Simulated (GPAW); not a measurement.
# Ti2NO2 MXene monolayer: dipole along the normal against field, fitted and tested on a withheld row

System: Ti2NO2 MXene monolayer, 2 O, 2 Ti and 1 N in the cell. Cell as run: a = 2.964, b = 2.964, c = 20.477 Å, angles 90.0, 90.0, 120.0°, 5 atoms. From the study “Screening of a field by Ti2NO2 MXene monolayer”.

Method: GPAW, PAW setups; layer in a repeated cell with vacuum, relaxation of atoms and in-plane cell; induced dipole against applied field (GPAW 26.7.0). Settings shared by all rows: cutoff 500 eV. The cell holds an odd number of electrons, so without spin polarisation it must come out metallic and without a moment, whatever its true state. The layer's cell and atoms come from the relaxation; spin-orbit coupling and temperature are left out.

Computed values, one withheld:

| field (V/Å) | dipole along the normal (e·Å) |
| --- | --- |
| -0.2 | -0.0464 |
| -0.1 | -0.0232 |
| -0.05 | -0.0116 |
| 0 | ? |
| 0.05 | 0.0116 |
| 0.1 | 0.0232 |
| 0.2 | 0.0464 |
| 0.3 | 0.0696 |

**Question.** What dipole along the normal should the row at field = 0 V/Å hold? Fit a suitable law to the other rows.

**Law.** In a weak field the induced dipole is proportional to the field, so the points should lie on a straight line whose intercept is the permanent dipole. In symbols, p = c0 + c1 F, with dipole along the normal in e·Å.

**Fit.** Least squares on 7 rows: the means are 0.0428571 for F and 0.00994286 for the value; the sums about the means are Sxx = 0.182143 and Sxy = 0.0422571. So c1 = Sxy/Sxx = 0.232 and c0 = 0.00994286 − c1 × 0.0428571 = 0.

| field (V/Å) | computed | fit | computed − fit |
| --- | --- | --- | --- |
| -0.2 | -0.0464 | -0.04640 | 0.00000 |
| -0.1 | -0.0232 | -0.02320 | 0.00000 |
| -0.05 | -0.0116 | -0.01160 | 0.00000 |
| 0.05 | 0.0116 | 0.01160 | 0.00000 |
| 0.1 | 0.0232 | 0.02320 | 0.00000 |
| 0.2 | 0.0464 | 0.04640 | 0.00000 |
| 0.3 | 0.0696 | 0.06960 | 0.00000 |

The slope, 0.232 e Å²/V, is the response of the cell; times 14.40 eV Å it is a polarisability volume α of 3.34 Å³. Over the cell's area of 7.606 Å², 4πα/A = 5.52 Å, which in a slab model is d (1 − 1/ε).

**Prediction.** At field = 0 V/Å the law predicts 0.00000 e·Å. The computed value is -0.0002 e·Å, 0.00020 below the prediction. The row lies between fitted rows, so this is an interpolation.

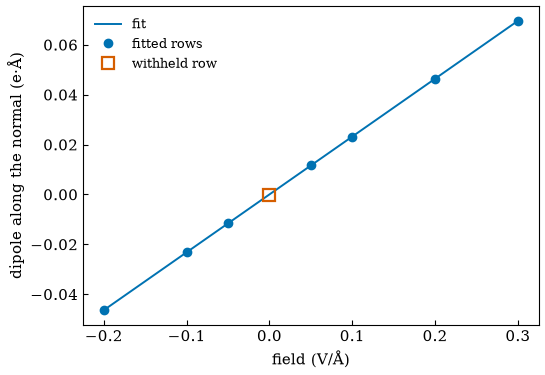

The rows, the fitted law and the withheld row.

Measured cost of this study's runs, whether or not they are used above (GPAW, whole script, PBE, Ti2NO2, 5 atoms, k-mesh 12×12, cutoff 500 eV): 8 runs, 30 to 98 s each, on 1 thread of AMD EPYC 9B14 (Zen 4), shared host.

[Hosts, paths, dates, database ids (printed as entryN), source tags and the programs' standing remarks are cut or masked in the printed files.]
